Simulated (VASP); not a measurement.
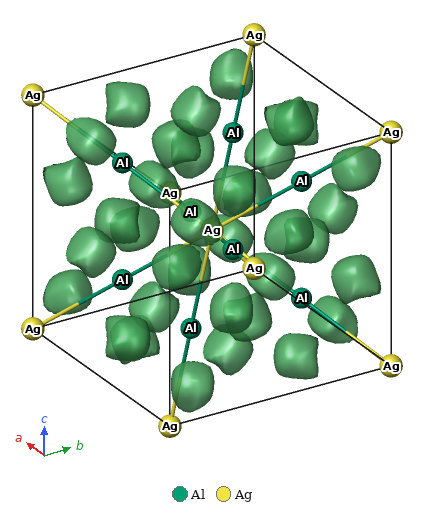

The picture shows: Al4Ag. Isosurface of the electron localisation function at 0.65 (green), seen at an oblique angle. Only the valence region is drawn (cores and ρ < 0.01 e/Å³ removed). Sticks mark near contacts.

Space group Im-3m; a cell that goes back to a database of computed crystals (as listed there, or changed since), not necessarily the ambient phase; a generated structure, not necessarily the stable one; computed pressure about 33 GPa in this cell.

All numbers below come from Kohn-Sham DFT of a periodic cell, PBE, VASP PAW PBE potentials, recommended in VASP.

In a PAW calculation such maps are meaningful between the atoms, not at the nuclei.

**Identify the bonds, lone pairs and shells in this picture.**

The surface consists of 24 pockets between the atoms, centred on no nucleus (multi-centre or interstitial), counted in one cell of 10 atoms. Any copies at cell faces, edges or corners count once. Along the contacts the grid gives the following. Al–Ag (2.34 Å): the ELF is about 0.45 at the midpoint.

The PBE single point behind this (5 atoms in its input) took 25 s (wall time) on one MPI rank of Intel Xeon Platinum 8488C (Sapphire Rapids). The command was `mpirun -np 1 vasp_std > vasp.out`. The host was shared with other jobs, which can slow a run.
